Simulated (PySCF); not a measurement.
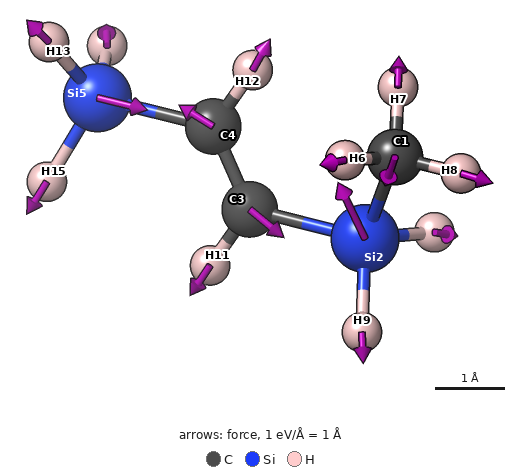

Starting geometry of C3H10Si2 with the computed forces as purple arrows. Style: ball-and-stick. Shown at a tilt.

The start comes from GFN2-xTB.

The calculation used PySCF, PBE0-D3(BJ)/def2-SVP geometry optimisation, gas phase. 

### What follows when this structure is relaxed?

It isn't relaxed: the largest force vector, on a Si atom, is 1.06 eV/Å. The final displacements have little in common with the starting forces (cosine between the two patterns −0.04). After 9 geometry steps the energy has fallen by 10.9 kJ/mol. The largest move after the best rigid fit is that of an H atom, 0.68 Å. Largest moves by element: H 0.68 Å, C 0.23 Å, Si 0.15 Å. Near-neighbour distances that change, for instance: H–Si 1.464 → 1.495 Å, C–Si 1.898 → 1.877 Å, C–H 1.085 → 1.101 Å, C–C 1.332 → 1.345 Å. Among the angles between lasting bonds that change: C–Si–H 108.6° → 110.8°. Among other motions, groups turn about C–Si by about 30°. The run took of the order of 80 core-seconds on a shared host.
